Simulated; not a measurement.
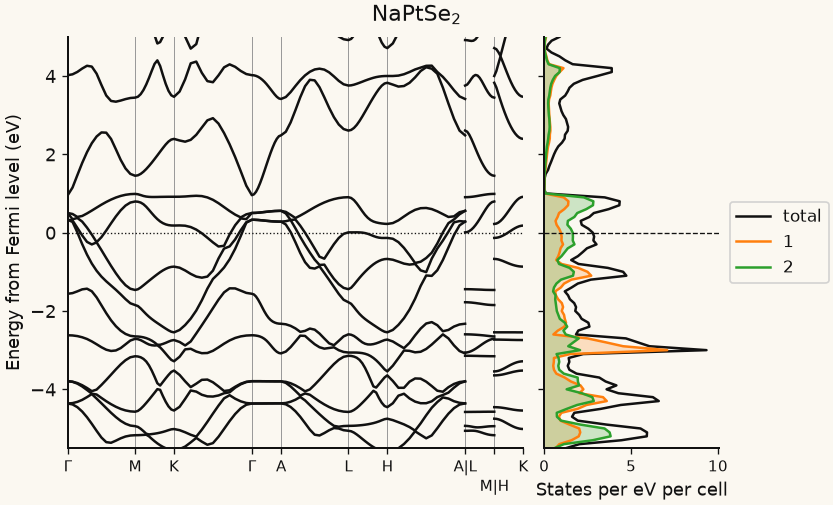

Band structure and density of states. Energies are counted from the Fermi level. The partial curves are projected on Löwdin-orthogonalised atomic shells.

Calculation on NaPtSe₂, space group P-6m2 (No. 187), 4 atoms in the cell; a = 3.73 Å, b = 3.73 Å, c = 7.46 Å, α = 90.00°, β = 90.00°, γ = 120.00°.

DFT PBE, scalar-relativistic, plane waves, PAW, no spin polarisation, 15×15×6 k mesh, 420 eV cutoff, Gaussian smearing of 0.1 eV.

Q: Assign each number in the legend. The candidates: Pt, Se.

A: 1 is Pt; 2 is Se.

Q: Is there a gap at the Fermi level?

A: A metal: 3 bands cross the Fermi level along this path.

The structure is an invented one, so it need not be a known or stable phase. Spin-orbit coupling is left out, which matters for Pt.

Run time: the PBE single point behind this (4 atoms in its input) took 2.3 min of wall time on one thread of Intel Xeon Platinum 8259CL (Skylake/Cascade Lake), with a peak memory of 0.75 GiB. The host was shared, so the time is rough. The program was a development build.
